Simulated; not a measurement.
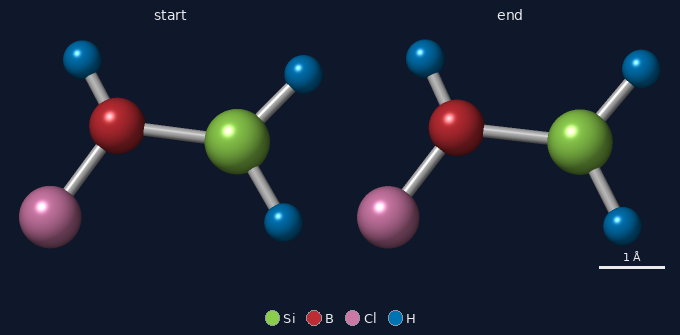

The structure of BSiH₃Cl (multiplicity 2) before (left) and after (right) a relaxation, at one scale.

The picture is a ball-and-stick view, seen face on.

These are results of UKS PBE0-D4/def2-TZVP, not measurements.

Input
```yaml
crystal:
  periodic: [false, false, false]
  atoms:
    - {symbol: Si, position_ang: [-0.649820, 0.442460, -0.454190]}
    - {symbol: B, position_ang: [0.769170, -0.298330, 0.547820]}
    - {symbol: Cl, position_ang: [0.937780, -2.047970, 0.588660]}
    - {symbol: H, position_ang: [-1.666980, -0.270230, -1.230720]}
    - {symbol: H, position_ang: [-0.959660, 1.867100, -0.612010]}
    - {symbol: H, position_ang: [1.569510, 0.306970, 1.160430]}
basis:
  gaussian: {orbitals: def2-TZVP}
magnetization: {spin_polarized: true, initial_magnetization: 1}
hamiltonian: {xc: pbe0, dispersion: d4}
relax: {f_tol: 0.005, max_steps: 200}
```

Run as
```bash
dft run in.yaml --threads 2 --pin off --events-out ev --progress --plain --max-ram 4352MiB
```

What changed between the two?

Answer. Over 5 accepted moves (6 points after the start) the energy falls by 0.064 eV. Largest force component: 0.74 eV/Å at the start, 0.0011 eV/Å at the end. The line search rejected the trial step at point 5 of the run, counted from 0. H5 moves most after the best rigid fit: 0.091 Å. By element the largest moves are H 0.091 Å, Si 0.044 Å, B 0.031 Å, Cl 0.031 Å. Some distances before and after: Si1–B2 1.888 → 1.936 Å, B2–H6 1.176 → 1.192 Å, Si1–H4 1.465 → 1.481 Å, Si1–H5 1.466 → 1.481 Å. Bond angles that change, for instance: H4–Si1–H5 105.6° → 113.2°, Si1–B2–H6 125.9° → 121.7°, B2–Si1–H4 127.7° → 123.9°. The run took 29 s on 2 threads of Intel Xeon Platinum 8259CL @ 2.50GHz, with other jobs on the host.
